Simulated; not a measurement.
**Two runs on CH6BFO2**

System: CH6BFO2.
Method of the first run: RKS wB97M-V/def2-SVP.

Text and figures count atoms from 1; the logs count them from 0 in places.

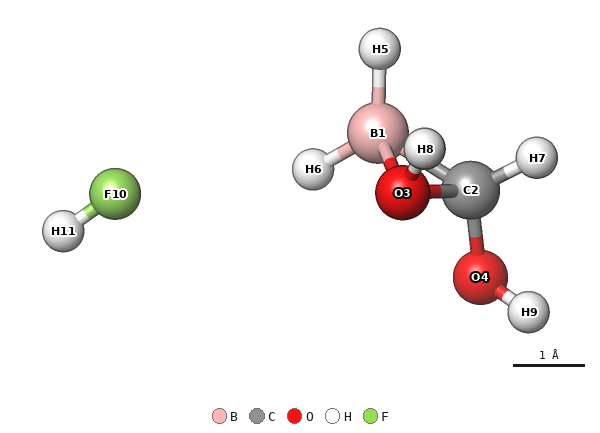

The input geometry (ball-and-stick view, seen at a tilt; atoms are numbered from 1 in the order of the input).

### Input file, the first run
```yaml
crystal:
  periodic: [false, false, false]
  atoms:
    - { symbol: B, position_ang: [-0.979028, -0.759134, 0.151562] }
    - { symbol: C, position_ang: [0.292319, -0.113237, -0.464132] }
    - { symbol: O, position_ang: [-0.755892, 0.895431, 0.075895] }
    - { symbol: O, position_ang: [1.442601, -0.023059, 0.236674] }
    - { symbol: H, position_ang: [-1.869187, -1.098615, -0.589262] }
    - { symbol: H, position_ang: [-0.936767, -1.127893, 1.293173] }
    - { symbol: H, position_ang: [0.391167, 0.083438, -1.542267] }
    - { symbol: H, position_ang: [-1.276095, 1.246845, -0.66035] }
    - { symbol: H, position_ang: [1.993566, 0.685763, -0.120081] }
    - { symbol: F, position_ang: [-2.64, -0.66, 3.59] }
    - { symbol: H, position_ang: [-2.64, -0.66, 4.512864] }
basis:
  gaussian: { orbitals: def2-SVP }
hamiltonian:
  xc: { name: wB97M-V }
output:
  forces: true
```

Launched with:
```bash
dft run input.yaml --threads 1 --pin off --max-ram 2560MiB --backend cpu --events-out ev --progress --plain --runs-dir out
```

Hardware: 1 thread of Arm Neoverse N1, 98 GiB of memory available, shared host.

### Output (the first run)
```
Engine: dft, aarch64-unknown-linux-gnu
Functional definition: wB97M-V
  parameter omega = 0.3/bohr
  parameter cx = 0.15
  parameter cx01 = 1.007
  parameter cx10 = 0.259
  parameter css00 = 0.443
  parameter css04 = -1.437
  parameter css10 = -4.535
  parameter css20 = -3.390
  parameter css43 = 4.278
  parameter cos00 = 1.000
  parameter cos10 = 1.358
  parameter cos20 = 2.924
  parameter cos21 = -8.812
  parameter cos60 = -1.390
  parameter cos61 = 9.142
  parameter b = 6.0
  parameter c = 0.01
  gx(w, u) = 1 - cx + cx01*u + cx10*w
  gss(w, u) = css00 + css04*u^4 + css10*w + css20*w^2 + css43*w^4*u^3
  gos(w, u) = cos00 + cos10*w + (cos20 + cos21*u)*w^2 + (cos60 + cos61*u)*w^6
  exchange = spin_sum(e_x_unif_sr(omega)*gx(b97_w, b97_u_x)) + cx*exact_x_sr(omega) + exact_x_lr(omega)
  correlation = spin_sum(e_c_pw_mod_same_spin*gss(b97_w, b97_u_same))
      + integral(e_c_pw_mod_opposite_spin*gos(b97_w_opposite, b97_u_opposite)) + vv10(b, c)
986 factors; integrals over basis functions are off by at most 1.4e-3 eV
262 factors; integrals over basis functions are off by at most 1.6e-5 eV
mean field evaluation 1: about -8606.3524 eV, gradient 4.8e1 eV
mean field evaluation 2: about -8607.4366 eV, gradient 4.5e1 eV
mean field evaluation 4: about -8610.5844 eV, gradient 1.9e0 eV
mean field evaluation 8: about -8610.7611 eV, gradient 1.3e-1 eV
mean field evaluation 16: about -8610.7612 eV, gradient 9.5e-5 eV
mean field -8610.76119518 eV, -316.4396373394 hartree, gradient 3.3e-5 eV, S^2 0.000000; 0 other end points of the search recorded, 0 dependent functions left out
the calculation of the forces begins
reference -8610.76123942 eV, -316.4396389650 hartree; 21, 21 occupied and 79, 79 virtual orbitals, 986 factors
Total energy: -8610.76123942 eV, -316.4396389650 hartree
Atom 0 at    -0.979028    -0.759134     0.151562 Å, force    -0.004301    -0.052328     0.083989 eV/Å
Atom 1 at     0.292319    -0.113237    -0.464132 Å, force    -0.060111     0.015946    -0.025074 eV/Å
Atom 2 at    -0.755892     0.895431     0.075895 Å, force     0.031713     0.013313    -0.012489 eV/Å
Atom 3 at     1.442601    -0.023059     0.236674 Å, force     0.043571     0.005257     0.012896 eV/Å
Atom 4 at    -1.869187    -1.098615    -0.589262 Å, force    -0.003107     0.008345    -0.011716 eV/Å
Atom 5 at    -0.936767    -1.127893     1.293173 Å, force    -0.020414     0.014044    -0.008665 eV/Å
Atom 6 at     0.391167     0.083438    -1.542267 Å, force     0.010754     0.008801    -0.005461 eV/Å
Atom 7 at    -1.276095     1.246845    -0.660350 Å, force     0.000063    -0.013220     0.004952 eV/Å
Atom 8 at     1.993566     0.685763    -0.120081 Å, force    -0.007746     0.001695     0.000163 eV/Å
Atom 9 at    -2.640000    -0.660000     3.590000 Å, force    -0.020951     0.005638    -0.028034 eV/Å
Atom 10 at    -2.640000    -0.660000     4.512864 Å, force     0.030530    -0.007492    -0.010561 eV/Å
Dipole moment:     0.183542     0.572162    -0.207913 e Å
```

The input of the second run differs as follows (lines with − go, lines with + come):
```diff
-    - { symbol: F, position_ang: [-2.64, -0.66, 3.59] }
-    - { symbol: H, position_ang: [-2.64, -0.66, 4.512864] }
+    - { symbol: F, position_ang: [1.98, 2.64, 3.59] }
+    - { symbol: H, position_ang: [1.98, 2.64, 4.512864] }
```

Predict how the results change.

With the same method and basis, the second run lies 0.03 kcal/mol lower. The largest force goes from 0.099 to 0.060 eV/Å.

### Output (the second run)
```
Engine: dft, aarch64-unknown-linux-gnu
Functional definition: wB97M-V
  parameter omega = 0.3/bohr
  parameter cx = 0.15
  parameter cx01 = 1.007
  parameter cx10 = 0.259
  parameter css00 = 0.443
  parameter css04 = -1.437
  parameter css10 = -4.535
  parameter css20 = -3.390
  parameter css43 = 4.278
  parameter cos00 = 1.000
  parameter cos10 = 1.358
  parameter cos20 = 2.924
  parameter cos21 = -8.812
  parameter cos60 = -1.390
  parameter cos61 = 9.142
  parameter b = 6.0
  parameter c = 0.01
  gx(w, u) = 1 - cx + cx01*u + cx10*w
  gss(w, u) = css00 + css04*u^4 + css10*w + css20*w^2 + css43*w^4*u^3
  gos(w, u) = cos00 + cos10*w + (cos20 + cos21*u)*w^2 + (cos60 + cos61*u)*w^6
  exchange = spin_sum(e_x_unif_sr(omega)*gx(b97_w, b97_u_x)) + cx*exact_x_sr(omega) + exact_x_lr(omega)
  correlation = spin_sum(e_c_pw_mod_same_spin*gss(b97_w, b97_u_same))
      + integral(e_c_pw_mod_opposite_spin*gos(b97_w_opposite, b97_u_opposite)) + vv10(b, c)
986 factors; integrals over basis functions are off by at most 1.4e-3 eV
262 factors; integrals over basis functions are off by at most 3.4e-5 eV
mean field evaluation 1: about -8606.3783 eV, gradient 4.8e1 eV
mean field evaluation 2: about -8607.4379 eV, gradient 4.5e1 eV
mean field evaluation 4: about -8610.5874 eV, gradient 1.9e0 eV
mean field evaluation 8: about -8610.7626 eV, gradient 1.3e-1 eV
mean field evaluation 16: about -8610.7627 eV, gradient 9.4e-5 eV
mean field -8610.76269721 eV, -316.4396925379 hartree, gradient 3.1e-5 eV, S^2 0.000000; 0 other end points of the search recorded, 0 dependent functions left out
the calculation of the forces begins
reference -8610.76274356 eV, -316.4396942413 hartree; 21, 21 occupied and 79, 79 virtual orbitals, 986 factors
Total energy: -8610.76274356 eV, -316.4396942413 hartree
Atom 0 at    -0.979028    -0.759134     0.151562 Å, force     0.007247     0.027436    -0.000682 eV/Å
Atom 1 at     0.292319    -0.113237    -0.464132 Å, force     0.042221     0.010402     0.030666 eV/Å
Atom 2 at    -0.755892     0.895431     0.075895 Å, force    -0.018938    -0.024621    -0.002611 eV/Å
Atom 3 at     1.442601    -0.023059     0.236674 Å, force    -0.027837    -0.032996    -0.041092 eV/Å
Atom 4 at    -1.869187    -1.098615    -0.589262 Å, force    -0.007195    -0.004161    -0.003681 eV/Å
Atom 5 at    -0.936767    -1.127893     1.293173 Å, force    -0.001818    -0.004239     0.002443 eV/Å
Atom 6 at     0.391167     0.083438    -1.542267 Å, force    -0.004089     0.003441    -0.005046 eV/Å
Atom 7 at    -1.276095     1.246845    -0.660350 Å, force     0.005804     0.000133     0.000741 eV/Å
Atom 8 at     1.993566     0.685763    -0.120081 Å, force    -0.003414     0.018377     0.035821 eV/Å
Atom 9 at     1.980000     2.640000     3.590000 Å, force     0.023641     0.031241    -0.011523 eV/Å
Atom 10 at     1.980000     2.640000     4.512864 Å, force    -0.015621    -0.025013    -0.005036 eV/Å
Dipole moment:     0.217719     0.586736    -0.231911 e Å
```

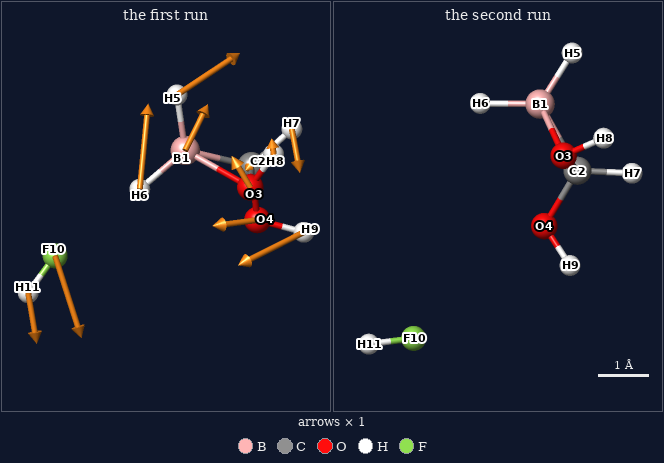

The two input geometries at one scale (ball-and-stick view, seen at a tilt). The orange arrows on the first give the shifts of the atoms after the best rigid fit, at true length. The atom that moves furthest after the best rigid fit is H6 (1.76 Å). Largest moves by element: H 1.76 Å, F 1.75 Å, B 1.09 Å, O 1.06 Å, C 0.20 Å.

### The two runs side by side

| quantity | the first run | the second run |
| --- | --- | --- |
| outcome | converged | converged |
| total energy (hartree) | −316.439639 | −316.439694 |
| largest force (eV/Å) | 0.099 | 0.060 |
| basis functions | 100 | 100 |
| wall time (shared host) | 26 s | 25 s |
